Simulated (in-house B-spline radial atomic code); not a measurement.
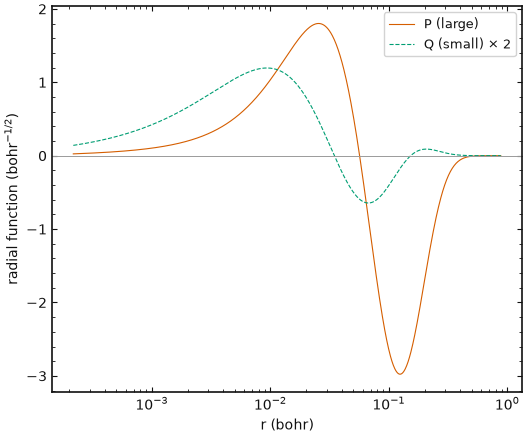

The uranium ion U⁶⁷⁺; electrons: [Ne] 3s2 3p5 3d7 4f1 (open shells shared over both j by 2j + 1). All numbers are computed, not measured: Dirac-Hartree-Fock, average of configuration, Fermi nucleus, basis-set limit (an in-house B-spline radial code).

The plot shows the large and small radial components of the 3p1/2 spinor.

**What does the plot show?**

The spinor has κ = 1: the large component has l = 1 and 1 radial node (r = 0.0566 bohr), the small one has l = 0. The small component carries 1.1 % of the norm; ⟨r⟩ = 0.133 bohr and the eigenvalue is −9604 eV.

Run time: the calculation behind this took 0.65 s of wall time on one thread (processor not recorded).
